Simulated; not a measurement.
Consider MoCl2 (1T sheet).

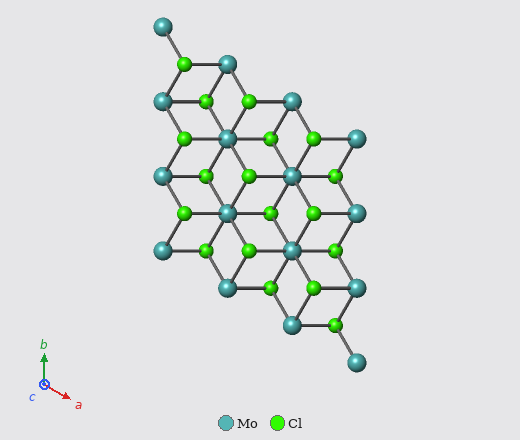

The structure (molybdenum teal, chlorine green). 3×3×1 cells are drawn. Some periodic images of atoms are drawn too.

The cell holds 3 atoms: 1 Mo and 2 Cl. Cell: a = 3.178 Å, b = 3.178 Å, c = 30.112 Å, α = 90.0°, β = 90.0°, γ = 120.0°. Vacuum lies along c.

```xyz
3
Lattice="0.0000 2.2475 2.2475 2.2475 -2.2475 0.0000 17.3850 17.3850 -17.3850" Properties=species:S:1:pos:R:3
Mo    5.5298    5.5298   -5.5298
Cl    8.0012    5.7537   -5.7537
Cl    5.3059    5.3059   -3.0585
```

The structure was relaxed with PBE. The structure was generated from a model, not taken from a measurement. The runs that relaxed it are not among those shown. The program's search for lower electronic states was switched off, so nothing shows that the state found is the lowest. PAW set soft_2, made with PBE.

A constrained-RPA run (non-magnetic PBE; Mo d, bands v2 to c3, 6×6×1 mesh, medium accuracy) builds 5 functions on bands 5.3 eV wide, with 4.0 electrons in the window. The bare on-site interaction is 11.3 eV and the bare J 0.38 eV.

Q: Estimate U, U′ and J.

On the Mo d shell, U = 4.00 eV (35 % of the bare value), U′ = 3.41 eV, J = 0.28 eV.

The parent state is non-magnetic and the interaction static (zero frequency); U depends on the window and the orbitals, so it belongs to this model alone.

The run (SCF and constrained RPA, PBE, MoCl2, 3 atoms, k-mesh 12×12×1, cutoff 420 eV, screening k-mesh 6×6×1) took 51 s on 8 threads of Arm Neoverse V2, shared host.

[Paths, hosts, dates, memory and timing lines, banners, echoed tables and standing remarks are left out of the program output.]

[Logs are printed without paths, hosts, clocks, repeated set-up lines and the standing remarks that a program may print on its own settings, such as how far it seeks lower states.]

[Runs of the session that timed out or met a known fault of the program may be left out.]

[Hosts, paths, dates, database ids (printed as entryN), source tags and the programs' standing remarks are cut or masked in the printed files.]
